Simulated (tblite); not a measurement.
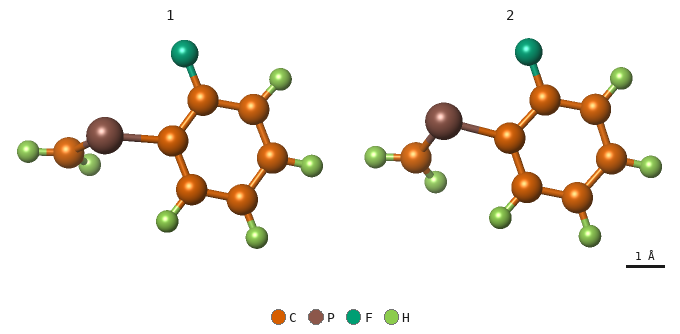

Two geometries of C7H6FP, drawn at one scale. One is the start of a relaxation, the other its converged end. A ball-and-stick model, seen face on.

These are results of GFN2-xTB geometry optimisation, gas phase (tblite 0.8.0), not measurements. 

> Which geometry has the lower energy?

Structure 2 is the relaxed one. After 91 geometry steps the energy has fallen by 9.85 kcal/mol. The largest move after the best rigid fit is that of an H atom, 0.57 Å. By element the largest moves are H 0.57 Å, P 0.39 Å, C 0.26 Å, F 0.14 Å. Some distances before and after: C–P 1.701 → 1.665 Å, C–C 1.368 → 1.389 Å, C–F 1.336 → 1.351 Å, C–H 1.092 → 1.079 Å. Bond angles that change, for instance: C–P–C 113.3° → 99.9°, P–C–H 114.5° → 124.3°, P–C–C 115.2° → 123.4°. Groups turn about C–P by about 25°.

Run time: the GFN2-xTB geometry optimisation behind this (15 atoms in its input) took 0.64 s on one thread of Arm Neoverse V1, with a peak memory of 0.18 GiB. The host was shared with other jobs.
